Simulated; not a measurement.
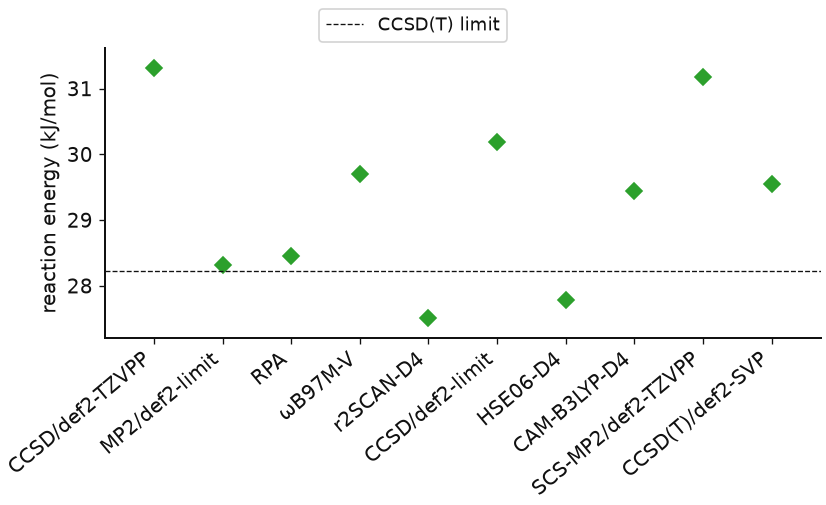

Electronic reaction energy of GaBrCl₂ ([Cl][Ga]([Cl])[Br]) + H₂S (S) → GaHSCl₂ ([SH][Ga]([Cl])[Cl]) + HBr (Br) (SMILES in brackets) at several levels (functionals in def2-TZVPP unless a basis is named), isolated molecules at PBE0-D4 triple-zeta geometries, minima by their frequencies, no zero-point or thermal terms. The line is frozen-core CCSD(T) at the basis limit (MP2 extrapolated from triple and quadruple zeta, plus CCSD(T) less MP2 in a smaller set). RPA holds a correlation term that converges slowly with the basis, so part of the distance to the limit is basis error. The distance of CCSD/def2-TZVPP, SCS-MP2/def2-TZVPP and CCSD(T)/def2-SVP to the limit includes basis error.

Which level comes closest to the line (CCSD(T) limit), and which misses most?

Answer. Closest MP2/def2-limit (28.3 kJ/mol), against 28.2 kJ/mol; farthest CCSD/def2-TZVPP (31.3 kJ/mol).

What range do the values span, the line included?

Answer. From 27.5 kJ/mol (r2SCAN-D4) to 31.3 kJ/mol (CCSD/def2-TZVPP).

Note: no scalar relativity up to krypton; outer-core shells are correlated without core-valence functions, which makes the correlated values less sure.
